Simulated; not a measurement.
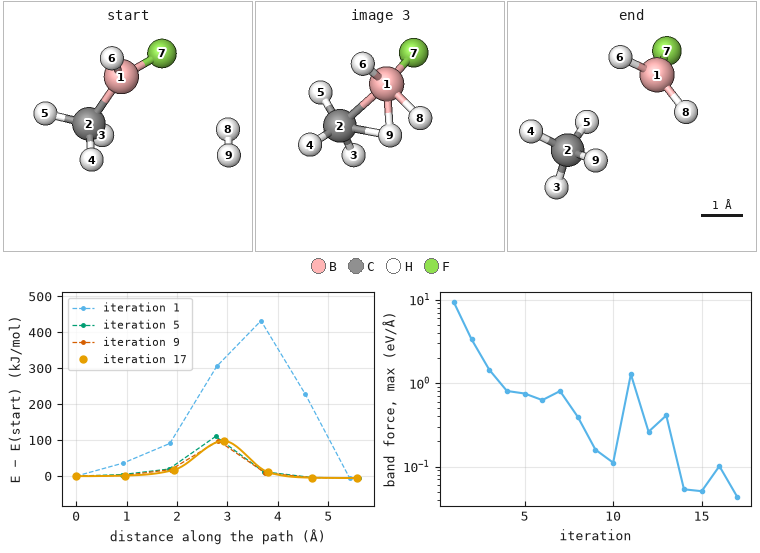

A nudged-elastic-band calculation for CH$_{6}$BF, made up of CH₄BF and H$_{2}$. Images are numbered from 0 (start) to 6 (end). The plot follows the band through its iterations. The picture is a ball-and-stick view, seen at a tilt.

Method: RKS PBE-D4/def2-SVP. Set-up: 5 movable images; climbing image; force threshold 0.05 eV/Å; iteration limit 60; starting path through a guess of the saddle point.

Q: How did the profile develop, and is the result final?

A: The result is final at these settings. The band converged in 17 iterations. The largest component of the band force went from 9.3 to 0.044 eV/Å. The climbing image converged on the top of the path. Its vibrational analysis gives one imaginary mode (1032i cm⁻¹), as a transition state must have. The first iteration put the highest image at 432.3 kJ/mol. Forward barrier 97.9 kJ/mol, backward barrier 103.2 kJ/mol, with image 3 at the top; the reaction energy is −5.4 kJ/mol.

Limits of the set-up: the start holds two separate molecules, 2.7 Å apart at their closest, whose relative position is a soft coordinate.

Wall times: PBE-D4/def2-SVP vibrational analysis, 44 s; PBE-D4/def2-SVP path search (9 atoms), 1.8 min. They ran on one thread of Arm Neoverse V2. This isn't a like-for-like benchmark. The hosts were shared, and the program was a development build.
